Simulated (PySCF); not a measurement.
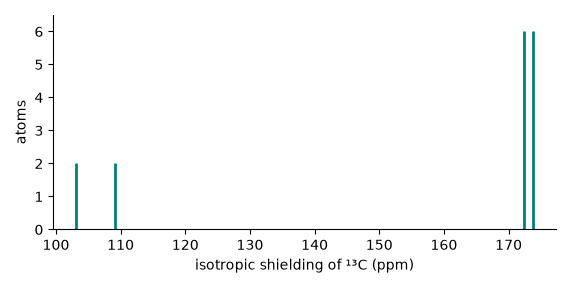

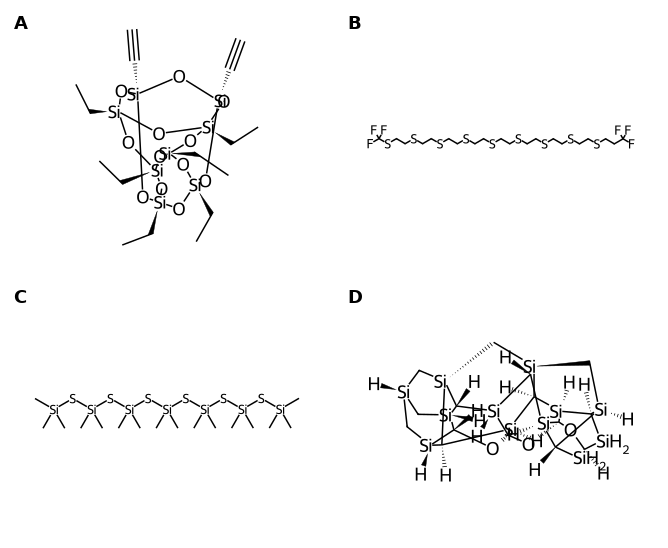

The sticks are computed shieldings of one of the molecules, for one fixed geometry (GFN2-xTB) without averaging over rotations. Low shielding means a high chemical shift. Method: GIAO KT3/pcSseg-1 NMR shielding, non-relativistic, gas phase (PySCF 2.14.0).

**Match the spectrum to a structure.**

A, `C#C[Si@@]12O[Si@@]3(C#C)O[Si@@]4(CC)O[Si@@](CC)(O1)O[Si@@]1(CC)O[Si@@](CC)(O2)O[Si@@](CC)(O3)O[Si@@](CC)(O4)O1`. Its 16 C atoms give lines at 103.1 (2 atoms), 109.2 (2 atoms), 172.4 (6 atoms), 173.7 (6 atoms) ppm.

The geometry is semi-empirical. Around Si such bond lengths and angles can be off by a tenth of an ångström or more and by several degrees, and values that hang on the shape move with them.

Cost: 4 timed runs behind this (KT3/pcSseg-1 NMR shielding; inputs of 60 to 77 atoms) took 55 s to 2 min of wall time each, on 2 to 4 threads of various Arm Neoverse and Intel Xeon processors. The hosts were shared with other jobs.
